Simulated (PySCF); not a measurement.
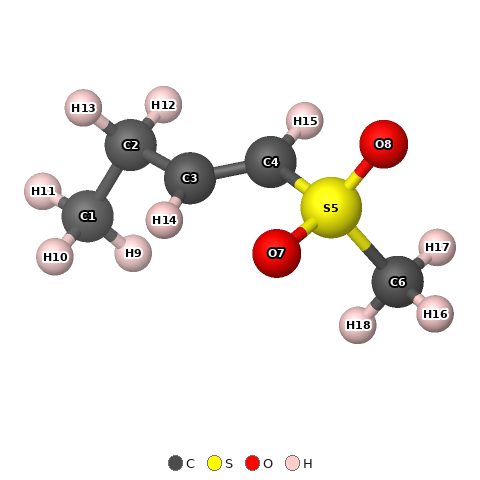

The molecule: C₅H₁₀O₂S, SMILES CC/C=C/S(C)(=O)=O.

GIAO shifts, PBE0/pcSseg-1, PySCF, at a GFN2-xTB geometry (no frequency check), against H₂O for ¹⁷O computed at the same level (¹⁷O: a single water molecule, while the usual scale starts at liquid water and gives values some tens of ppm lower). Gas phase, fully decoupled, line heights follow the number of nuclei, widths are arbitrary (no quadrupolar broadening); values of one conformer, averaged over nuclei that symmetry or rotation about single bonds exchange, these motions taken as fast; other conformers aren't averaged in.

Question: Predict the ¹⁷O spectrum.

Answer: 1 signal.


```csv
δ (ppm),nuclei,atoms
204.3,2,"O7, O8"
```

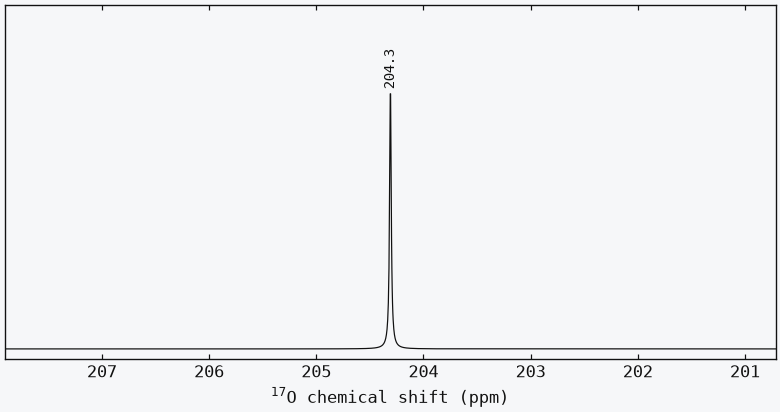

Caveats: the tight-binding geometry is rougher than a DFT one and adds to the error.

Cost: the PBE0/pcSseg-1 NMR shielding run behind this (18 atoms in its input) took 22 s of wall time on one thread of Arm Neoverse V2, with a peak memory of 0.94 GiB. The host was shared, so the time is rough.
